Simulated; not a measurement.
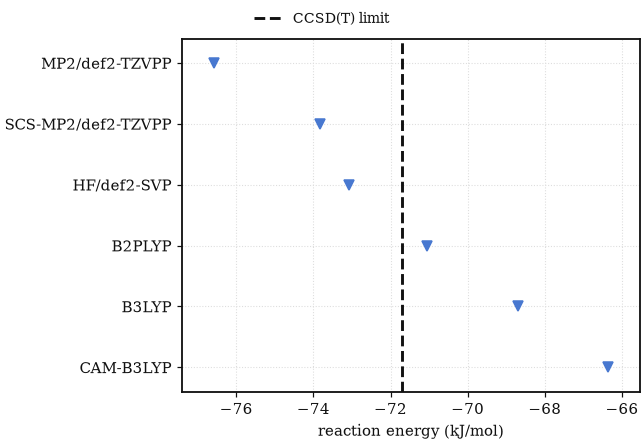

Electronic reaction energy of BSiH₅SeS (SB[SiH2][SeH]) + H₂Te ([TeH2]) → SiH₄TeSe ([SeH][SiH2][TeH]) + BH₃S (BS) (SMILES in brackets) at several levels (functionals in def2-TZVPP unless a basis is named), isolated molecules at PBE0-D4 triple-zeta geometries, minima by their frequencies, no zero-point or thermal terms. The line is frozen-core CCSD(T) at the basis limit (MP2 extrapolated from triple and quadruple zeta, plus CCSD(T) less MP2 in a smaller set). B2PLYP holds a correlation term that converges slowly with the basis, so part of the distance to the limit is basis error. No dispersion term is added to B2PLYP. The distance of MP2/def2-TZVPP, SCS-MP2/def2-TZVPP and HF/def2-SVP to the limit includes basis error. Core potentials past Kr. The limit lies 7.0 kJ/mol from CCSD(T)/def2-TZVPP, so the line itself is uncertain by a part of that.

Which level comes closest to the line (CCSD(T) limit), and which misses most?

Answer. Closest B2PLYP (−71.1 kJ/mol), against −71.7 kJ/mol; farthest CAM-B3LYP (−66.4 kJ/mol).

What range do the values span, the line included?

Answer. From −76.6 kJ/mol (MP2/def2-TZVPP) to −66.4 kJ/mol (CAM-B3LYP).

Known limits of this run: no scalar relativity up to krypton; outer-core shells are correlated without core-valence functions, which makes the correlated values less sure; spin-orbit coupling is left out, and with Te it can shift these values; one conformer of each flexible molecule.
